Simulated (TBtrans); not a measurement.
# Transmission: C₈ chain between two Al chains

The transmission of a C₈ chain between two Al chains, at zero bias (PBEsol in SIESTA and TBtrans, SZP basis). The grey steps count the channels that the perfect lead has open at each energy, the most that could pass. Both spins are treated alike.

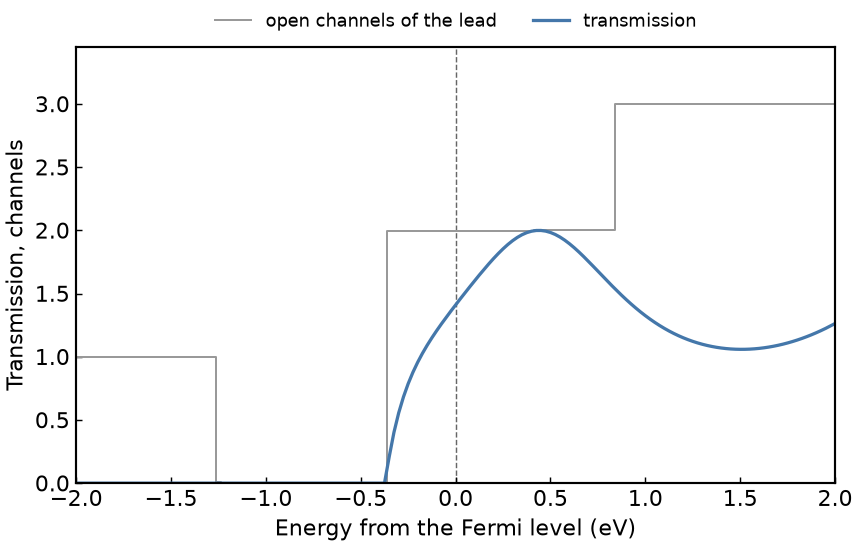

At the Fermi level the lead offers two channels for each spin, of which 1.41 get through. That makes a conductance of 1.41 G₀ (G₀ = 2e²/h).

Unless a measurement is named, the values are calculated.

The run (TBtrans, transmission, PBEsol, Al3C2, 20 atoms, k-mesh 1×1×2, basis SZP, transverse mesh 1×1) took 1.2 s on 4 MPI ranks of Arm Neoverse N1, shared host. The earlier runs whose files it reads are not counted.
